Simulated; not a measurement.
Sr8Zr8O24F: single-point calculation (part 1 of 2)

System: Sr8Zr8O24F (defect cell, 41 atoms in the cell).
Method: DFT, HSE06, PAW, plane waves (unnamed code).

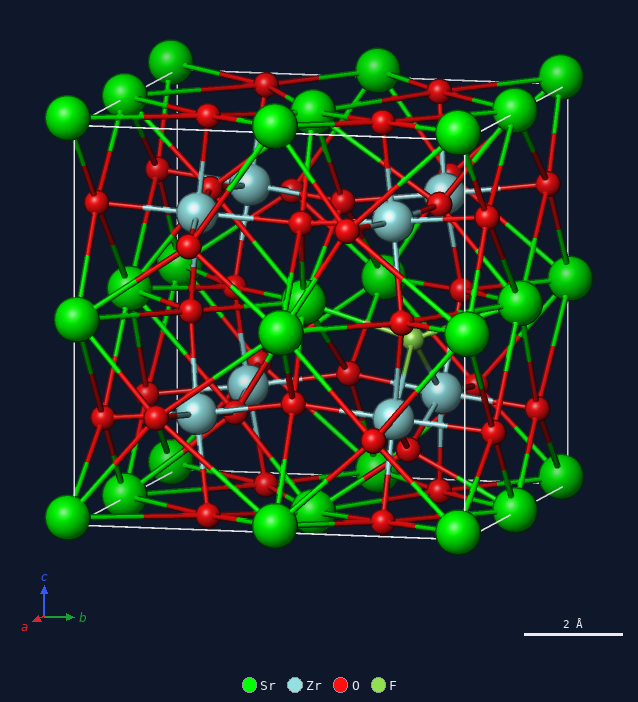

Fig. 1: The structure (ball-and-stick view of the cell of the calculation, seen slightly off an axis).

Input
```yaml
crystal:
  lattice:
    - [8.260000, 0.000000, 0.000000]
    - [0.000000, 8.260000, 0.000000]
    - [0.000000, 0.000000, 8.260000]
  atoms:
    - { symbol: Sr, position: [0.000442, 0.983671, 0.017912] }
    - { symbol: Sr, position: [0.999029, 0.006495, 0.514093] }
    - { symbol: Sr, position: [0.001013, 0.514423, 0.016935] }
    - { symbol: Sr, position: [0.000431, 0.529295, 0.500413] }
    - { symbol: Sr, position: [0.499392, 0.997218, 0.004067] }
    - { symbol: Sr, position: [0.502482, 0.010787, 0.522928], spin: 0.143 }
    - { symbol: Sr, position: [0.499828, 0.480169, 0.981238] }
    - { symbol: Sr, position: [0.501099, 0.456249, 0.505068], spin: 0.143 }
    - { symbol: Zr, position: [0.250603, 0.248366, 0.253258] }
    - { symbol: Zr, position: [0.243607, 0.251598, 0.755097] }
    - { symbol: Zr, position: [0.267187, 0.748007, 0.256348] }
    - { symbol: Zr, position: [0.249154, 0.750884, 0.751641] }
    - { symbol: Zr, position: [0.750909, 0.248580, 0.253004] }
    - { symbol: Zr, position: [0.757991, 0.251823, 0.755776] }
    - { symbol: Zr, position: [0.734250, 0.748440, 0.255714] }
    - { symbol: Zr, position: [0.751255, 0.751215, 0.752228] }
    - { symbol: O, position: [0.222543, 0.286230, 0.003369] }
    - { symbol: O, position: [0.286657, 0.222362, 0.504182] }
    - { symbol: O, position: [0.223472, 0.730383, 0.003424] }
    - { symbol: O, position: [0.202889, 0.782829, 0.505236], spin: 0.143 }
    - { symbol: O, position: [0.780137, 0.285106, 0.003597] }
    - { symbol: O, position: [0.715879, 0.223638, 0.504060] }
    - { symbol: O, position: [0.780955, 0.732712, 0.004059] }
    - { symbol: O, position: [0.790855, 0.783935, 0.505493], spin: 0.143 }
    - { symbol: O, position: [0.000718, 0.210147, 0.275488] }
    - { symbol: O, position: [0.000894, 0.294227, 0.707764] }
    - { symbol: O, position: [0.000884, 0.766774, 0.238760] }
    - { symbol: O, position: [0.000248, 0.699132, 0.761279] }
    - { symbol: O, position: [0.500644, 0.281350, 0.222745] }
    - { symbol: O, position: [0.500946, 0.216729, 0.779877] }
    - { symbol: O, position: [0.501404, 0.724801, 0.145375], spin: 0.143 }
    - { symbol: O, position: [0.500602, 0.803861, 0.761697], spin: 0.143 }
    - { symbol: O, position: [0.286177, 0.998369, 0.227634] }
    - { symbol: O, position: [0.204655, 0.004078, 0.779305] }
    - { symbol: O, position: [0.229934, 0.500590, 0.290241] }
    - { symbol: O, position: [0.298322, 0.503181, 0.730055] }
    - { symbol: O, position: [0.714324, 0.998840, 0.228528] }
    - { symbol: O, position: [0.797165, 0.004243, 0.778325] }
    - { symbol: O, position: [0.770547, 0.501285, 0.289782] }
    - { symbol: O, position: [0.703250, 0.503118, 0.731761] }
    - { symbol: F, position: [0.493777, 0.734160, 0.421661], spin: 0.143 }
  symmetry: { detect: false }
kpoints:
  mp_grid: { grid: [1, 1, 1], shift: [0.25, 0.25, 0.25] }
hamiltonian:
  xc: hse06
magnetization:
  spin_polarized: true
scf:
  occupations: { method: fermi_dirac, width: 0.01 }
output:
  forces: true
  eigenvalues: true
  populations: true
  eigenstates: { kpoints: [[0.25, 0.25, 0.25]], e_range: [-6.0, 6.0], localisation: true }
  write_density: true
  write_potential: true
  elf: true
  volumetric_format: npy
```

Run on 8 threads of INTEL XEON PLATINUM @ 2.10GHz, 18 GiB of memory available, shared host.

Launch command:
```bash
dft run in.yaml --threads 8 --pin off --max-ram 17100MiB --runs-dir r --events-out ev --progress --plain
```

What the program printed
```
Pseudopotentials: kind: paw
Functional definition: HSE06
  parameter a = 0.25
  parameter omega = 0.11/bohr
  exchange = pbe_x - a*pbe_x_sr(omega) + a*exact_x_sr(omega)
  correlation = pbe_c
Crystal: 41 atoms, lattice volume = 563.560 Å³
Basis set: ecut = 420 eV, 11067 PW (Γ), exchange–correlation on 120×120×120 points (8 copies of the dense FFT grid, shifted against one another)
Bands: 206, of which v1, the nominal top of the filled ones, is band 164 counted from 1 (163 counted from 0)
Symmetry: 1 space group operations
k-points: 1
Non-local potential: Sr, projectors of the file, l = 0: 3, l = 1: 2, l = 2: 2
Non-local potential: Zr, projectors of the file, l = 0: 3, l = 1: 2, l = 2: 2, l = 3: 2
Non-local potential: O, projectors of the file, l = 0: 2, l = 1: 2, l = 2: 1
Non-local potential: F, projectors of the file, l = 0: 2, l = 1: 2, l = 2: 1
PAW form: soft (Blöchl's): semilocal exchange-correlation on the pseudo side does not see the compensation charge
PAW frozen core: Sr, regenerated for the run's functional, and the local potential with it (the file was generated under x = pbe(κ = 0.804, μ = 0.2195149727645171), c = pbe(β = 0.06672455060314922))
PAW frozen core: Zr, regenerated for the run's functional, and the local potential with it (the file was generated under x = pbe(κ = 0.804, μ = 0.2195149727645171), c = pbe(β = 0.06672455060314922))
PAW frozen core: O, regenerated for the run's functional, and the local potential with it (the file was generated under x = pbe(κ = 0.804, μ = 0.2195149727645171), c = pbe(β = 0.06672455060314922))
PAW frozen core: F, regenerated for the run's functional, and the local potential with it (the file was generated under x = pbe(κ = 0.804, μ = 0.2195149727645171), c = pbe(β = 0.06672455060314922))
PAW one-centre angular grid: Sr, 110 points (default); XC on 64 Gauss nodes
PAW one-centre angular grid: Zr, 590 points (default); XC on 64 Gauss nodes
PAW one-centre angular grid: O, 110 points (default); XC on 96 Gauss nodes
PAW one-centre angular grid: F, 110 points (default); XC on 64 Gauss nodes
Initial density: superposition of atomic densities (chi_scale 0.1, normalization cell, long waves kept (reshape's long-wave potential 0.33 eV rms))
Starting moments: Σ|m| = 1.001 μB on 7 of 41 sites
Initial wavefunctions: pseudopotential atomic-orbital guess
Functional: x = pbe(κ = 0.804, μ = 0.2195149727645171), c = pbe(β = 0.06672455060314922), warm-up for x = pbe(κ = 0.804, μ = 0.2195149727645171) + 0.25 (exact − pbe) at short range (hse, ω = 0.20786987370883472 Å⁻¹), c = pbe(β = 0.06672455060314922); HSE06 as pw.x's `hse` composes it (authors' and Libxc's form: `xc: wpbeh`)
iter 1 solved again at ethr=6.67e-2 eV; its pass at ethr=1.00e-1 eV (dr2=2.18e2 eV) is discarded
SCF iter   1: F=—  HF=-76337.709879 eV  |F-HF|=—  |Δ(HF+E_count)|=         —  Δρ=8.20e-2 (↑7.32e-2 ↓8.20e-2)  dr2=2.19e2  dr2_m=3.09e-1  M=0.973 μB ∫|m|=1.069 μB  β_m=0.30  ethr=6.67e-2  ⟨swp⟩=2.0  Hψ=2104  notcnv=0
preconditioner: auto → none  [insulator: Δε(μ)=0.086 eV  Ē_g=13.179 eV  σ=0.010 eV  W_gap=0.97  n_scr=146 (ndim 8)  ℏωp=24.6 eV  f_vac=0.000  D(μ)=2.65/eV (n_scr^D=6)]
SCF iter   2: F=—  HF=-76343.863126 eV  |F-HF|=—  |Δ(HF+E_count)|=    6.15e0  Δρ=5.50e-2 (↑4.84e-2 ↓5.50e-2)  dr2=7.93e1  dr2_m=1.16e-1  M=0.034 μB ∫|m|=0.185 μB  β_m=0.30  ethr=6.67e-2  ⟨swp⟩=5.0  Hψ=1150  notcnv=0
preconditioner: auto → Kerker (q_TF=auto, 2.492 Å⁻¹)  [metal: Δε(μ)=0.001 eV  Ē_g=14.617 eV  σ=0.010 eV  W_gap=0.03  n_scr=146 (ndim 8)  ℏωp=25.7 eV  f_vac=0.000  D(μ)=49.94/eV (n_scr^D=618)]
spin=Collinear: Kerker preconditioning applied to the charge; magnetization (m = ρ↑ − ρ↓) channel mixes plain (no charge-response kernel on spin).
SCF iter   3: F=—  HF=-76326.173611 eV  |F-HF|=—  |Δ(HF+E_count)|=    1.77e1  Δρ=3.08e-2 (↑2.57e-2 ↓3.08e-2)  dr2=2.09e1  dr2_m=7.59e-2  M=0.304 μB ∫|m|=0.380 μB  β_m=0.30  ethr=2.42e-2  ⟨swp⟩=7.0  Hψ=976  notcnv=0
SCF iter   4: F=—  HF=-76321.610102 eV  |F-HF|=—  |Δ(HF+E_count)|=    4.56e0  Δρ=1.43e-2 (↑1.28e-2 ↓1.43e-2)  dr2=3.92e0  dr2_m=1.46e-1  M=0.911 μB ∫|m|=0.948 μB  β_m=0.30  ethr=6.38e-3  ⟨swp⟩=7.0  Hψ=1062  notcnv=0
SCF iter   5: F=—  HF=-76321.430167 eV  |F-HF|=—  |Δ(HF+E_count)|=   1.80e-1  Δρ=1.03e-2 (↑1.03e-2 ↓1.03e-2)  dr2=2.16e0  dr2_m=1.02e-1  M=0.999 μB ∫|m|=1.043 μB  β_m=0.30  ethr=1.20e-3  ⟨swp⟩=7.0  Hψ=914  notcnv=0  defer=2
SCF iter   6: F=—  HF=-76321.424134 eV  |F-HF|=—  |Δ(HF+E_count)|=   6.03e-3  Δρ=8.56e-3 (↑8.56e-3 ↓7.81e-3)  dr2=1.18e0  dr2_m=5.46e-2  M=1.000 μB ∫|m|=1.060 μB  β_m=0.30  ethr=6.61e-4  ⟨swp⟩=10.0  Hψ=1153  notcnv=0
SCF iter   7: F=—  HF=-76321.248448 eV  |F-HF|=—  |Δ(HF+E_count)|=   1.76e-1  Δρ=3.61e-3 (↑3.59e-3 ↓3.61e-3)  dr2=1.32e-1  dr2_m=3.92e-2  M=1.000 μB ∫|m|=1.077 μB  β_m=0.30  ethr=3.61e-4  ⟨swp⟩=7.0  Hψ=1051  notcnv=0  defer=4
Mixer restart at iter 7: flushing history
spin-set hold released at iteration 7 (site moments contracting): the magnetisation degrees of freedom join the quasi-Newton model from the next iteration; the mixer history was flushed
SCF iter   8: F=—  HF=-76321.265843 eV  |F-HF|=—  |Δ(HF+E_count)|=   1.74e-2  Δρ=2.77e-3 (↑2.76e-3 ↓2.77e-3)  dr2=9.11e-2  dr2_m=2.39e-2  M=1.000 μB ∫|m|=1.088 μB  β_m=0.65  ethr=4.04e-5  ⟨swp⟩=5.0  Hψ=856  notcnv=0  defer=4
SCF iter   9: F=—  HF=-76321.295161 eV  |F-HF|=—  |Δ(HF+E_count)|=   2.93e-2  Δρ=2.31e-3 (↑1.08e-3 ↓2.31e-3)  dr2=7.45e-2  dr2_m=3.84e-3  M=1.000 μB ∫|m|=1.135 μB  β_m=0.55  ethr=2.78e-5  ⟨swp⟩=8.0  Hψ=1078  notcnv=0  defer=4
SCF iter  10: F=—  HF=-76321.290469 eV  |F-HF|=—  |Δ(HF+E_count)|=   4.69e-3  Δρ=7.17e-4 (↑3.91e-4 ↓7.17e-4)  dr2=2.11e-2  dr2_m=4.70e-4  M=1.000 μB ∫|m|=1.148 μB  β_m=0.61  ethr=2.28e-5  ⟨swp⟩=4.0  Hψ=845  notcnv=0  defer=2
SCF iter  11: F=—  HF=-76321.289488 eV  |F-HF|=—  |Δ(HF+E_count)|=   9.81e-4  Δρ=3.97e-4 (↑2.90e-4 ↓3.97e-4)  dr2=9.20e-3  dr2_m=1.49e-4  M=1.000 μB ∫|m|=1.152 μB  β_m=0.73  ethr=6.46e-6  ⟨swp⟩=8.5  Hψ=1008  notcnv=0  defer=3
SCF iter  12: F=—  HF=-76321.288192 eV  |F-HF|=—  |Δ(HF+E_count)|=   1.30e-3  Δρ=4.78e-4 (↑2.10e-4 ↓4.78e-4)  dr2=3.91e-3  dr2_m=2.10e-4  M=1.000 μB ∫|m|=1.154 μB  β_m=0.68  ethr=2.81e-6  ⟨swp⟩=8.0  Hψ=1048  notcnv=0  defer=4
SCF iter  13: F=—  HF=-76321.287627 eV  |F-HF|=—  |Δ(HF+E_count)|=   5.65e-4  Δρ=2.53e-4 (↑1.25e-4 ↓2.53e-4)  dr2=1.31e-3  dr2_m=8.07e-5  M=1.000 μB ∫|m|=1.153 μB  β_m=0.82  ethr=1.19e-6  ⟨swp⟩=6.0  Hψ=827  notcnv=0  defer=4
SCF iter  14: F=—  HF=-76321.287515 eV  |F-HF|=—  |Δ(HF+E_count)|=   1.13e-4  Δρ=1.49e-4 (↑7.54e-5 ↓1.49e-4)  dr2=3.77e-4  dr2_m=1.30e-5  M=1.000 μB ∫|m|=1.152 μB  β_m=0.77  ethr=4.00e-7  ⟨swp⟩=6.5  Hψ=952  notcnv=0  defer=4
SCF iter  15: F=—  HF=-76321.287487 eV  |F-HF|=—  |Δ(HF+E_count)|=   2.78e-5  Δρ=1.29e-4 (↑5.15e-5 ↓1.29e-4)  dr2=1.95e-4  dr2_m=1.38e-5  M=1.000 μB ∫|m|=1.151 μB  β_m=0.72  ethr=1.15e-7  ⟨swp⟩=5.5  Hψ=896  notcnv=0  defer=1
SCF iter  16: F=—  HF=-76321.287471 eV  |F-HF|=—  |Δ(HF+E_count)|=   1.62e-5  Δρ=7.12e-5 (↑2.19e-5 ↓7.12e-5)  dr2=5.81e-5  dr2_m=5.92e-6  M=1.000 μB ∫|m|=1.151 μB  β_m=0.79  ethr=5.97e-8  ⟨swp⟩=3.0  Hψ=763  notcnv=0
SCF iter  17: F=—  HF=-76321.287468 eV  |F-HF|=—  |Δ(HF+E_count)|=   2.70e-6  Δρ=3.55e-5 (↑2.25e-5 ↓3.55e-5)  dr2=2.04e-5  dr2_m=1.06e-6  M=1.000 μB ∫|m|=1.151 μB  β_m=0.70  ethr=1.78e-8  ⟨swp⟩=3.0  Hψ=818  notcnv=0
SCF iter  18: F=-76321.287462 eV  HF=-76321.287466 eV  |F-HF|=3.56e-6  |Δ(HF+E_count)|=   2.37e-6  Δρ=1.50e-5 (↑7.08e-6 ↓1.50e-5)  dr2=4.61e-6  dr2_m=3.13e-7  M=1.000 μB ∫|m|=1.151 μB  ethr=6.23e-9  ⟨swp⟩=4.0  Hψ=779  notcnv=0
SCF 1 stopped early in 18 iterations: F = -76321.287462 eV  dr2 = 4.61e-6
Initial density: handed on by an earlier stage of this run
Starting moments: Σ|m| = 1.001 μB on 7 of 41 sites; this step starts from the density that it was given
Initial wavefunctions: those handed on with the density
Functional: x = pbe(κ = 0.804, μ = 0.2195149727645171) + 0.25 (exact − pbe) at short range (hse, ω = 0.20786987370883472 Å⁻¹), c = pbe(β = 0.06672455060314922); HSE06 as pw.x's `hse` composes it (authors' and Libxc's form: `xc: wpbeh`)
Exchange kernel: α = 0.2500, screened, ω = 0.2079 Å⁻¹, Wigner–Seitz truncation, v(0) = 798.7033 eV·Å³, q-mesh 1×1×1, nearest image of the exchange supercell L = 8.26 Å, pair-density grid 40×40×40, without the augmentation charges, whose exchange is taken in its separable form (sized by the pseudopotential files, 60×60×60 at the most)
Frozen-core exchange: fock
preconditioner: auto → none  [insulator: Δε(μ)=1.019 eV  Ē_g=18.661 eV  σ=0.010 eV  W_gap=1.00  n_scr=146 (ndim 8)  ℏωp=26.9 eV  f_vac=0.001  D(μ)=0.00/eV (n_scr^D=0)]
SCF 2 stopped early in 10 iterations: F = -76356.752225 eV  dr2 = 9.15e-5
  Residual-converged pass: ⟨swp⟩=4.0  Hψ=1118  notcnv=0  max |occ|·‖R‖ = 4.6e-6 eV (tolerance 6.7e-6 eV)  dr2=9.17e-5  dr2_m=1.23e-5  dr2_onsite=4.95e-6  max |Δocc| = 0.0e0
  greatest PAW one-centre occupation: 0.993 electrons in one spin orbital (limit 2), on the Zr atom at site 11 (counted from 0), in its partial waves of l = 0
hybrid outer 1: dexx = +2.330e-1 eV, tail = 3.18e-4 eV
```

Time and hardware: a run of the HSE06 single point behind this (41 atoms in its input) took 14 s (wall time) on one NVIDIA GB200 GPU, with 8 threads of Arm Neoverse V2. The machine was shared with other jobs. The unnamed code was a development build.
